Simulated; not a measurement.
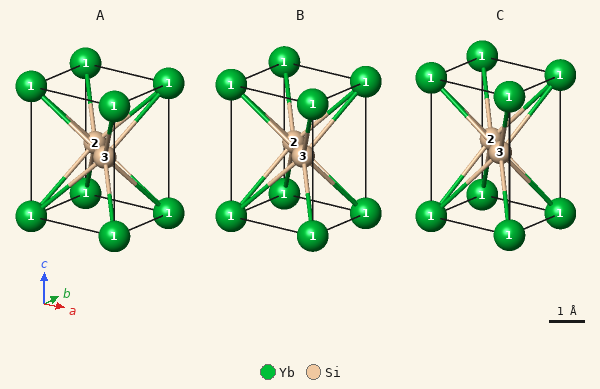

3 geometries from one relaxation of a crystal of YbSi2 (a generated structure, set up in P6/mmm) (coarse preliminary run), in shuffled order. Style: ball-and-stick. Shown: the cell of the calculation, slightly off an axis.

Computed with an electronic-structure code, DFT PBEsol, scalar-relativistic, plane waves, PAW. Set-up: plane-wave cutoff 420 eV; k-point mesh 6 × 6 × 6; occupations gaussian; smearing width 0.1 eV; no spin polarisation; cell and atoms relaxed; force threshold 0.05 eV/Å; at most 80 steps.

Q: Order the frames from highest to lowest energy.

A: C, B, A. They are steps 0, 1, 4, at +133 meV per atom, +13.9 meV per atom relative to the last. No atom moves by more than 0.005 Å relative to the cell. The drawn cell changes as follows: a = b 3.768 → 4.009 Å (+6.4 %), c 4.079 → 3.828 Å (−6.2 %); the volume changes by +6.2 %. Among the contacts that change: Si2–Si3 2.175 → 2.314 Å, Yb1–Si2 2.982 → 3.003 Å. The space group stays P6/mmm (No. 191). After 3 accepted moves (4 points after the start) the energy has fallen by 133 meV per atom. All forces vanish by symmetry, so only the cell relaxes. Pressure: 12.22 GPa at the start and −0.16 GPa at the end. The SCF was repeated once at an unchanged geometry on a basis and grid sized afresh for the cell, which shifted the energy by 0.7 meV per atom at most.

Limits of the set-up: 4f states are treated without a Hubbard U.

The PBEsol cell relaxation behind this (3 atoms in its input) needed 4.3 s on 4 threads of Arm Neoverse V1, with a peak memory of 0.36 GiB. Launch command: `dft run input.yaml --threads 4 --pin off --max-ram 7168MiB --backend cpu --events-out ev --progress --plain --runs-dir out`. The host was shared with other jobs. The program was a development build.
